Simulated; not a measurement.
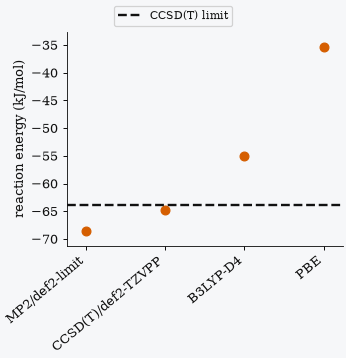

Electronic reaction energy of ZnBH₃O ([BH2][Zn][OH]) + SiH₄O (O[SiH3]) → ZnSiH₄O₂ ([OH][Zn][O][SiH3]) + BH₃ (B) (SMILES in brackets) at several levels (functionals in def2-TZVPP unless a basis is named), isolated molecules at PBE0-D4 triple-zeta geometries, minima by their frequencies, no zero-point or thermal terms. The line is frozen-core CCSD(T) at the basis limit (MP2 extrapolated from triple and quadruple zeta, plus CCSD(T) less MP2 in a smaller set). Choice of cores on heavy atoms: Zn/Cu 3s3p. No dispersion term is added to PBE. The distance of CCSD(T)/def2-TZVPP to the limit includes basis error.

Question: Which level comes closest to the line (CCSD(T) limit), and which misses most?

Answer: Closest CCSD(T)/def2-TZVPP (−64.8 kJ/mol), against −63.9 kJ/mol; farthest PBE (−35.3 kJ/mol).

Question: Give the values.

Answer:
```tsv
level	kJ/mol	less CCSD(T) limit
MP2/def2-limit	−68.6	−4.6
CCSD(T)/def2-TZVPP	−64.8	−0.8
B3LYP-D4	−55.1	8.8
PBE	−35.3	28.6
CCSD(T) limit	−63.9	0.0
```

Known limits of this run: no scalar relativity up to krypton; one conformer of each flexible molecule.
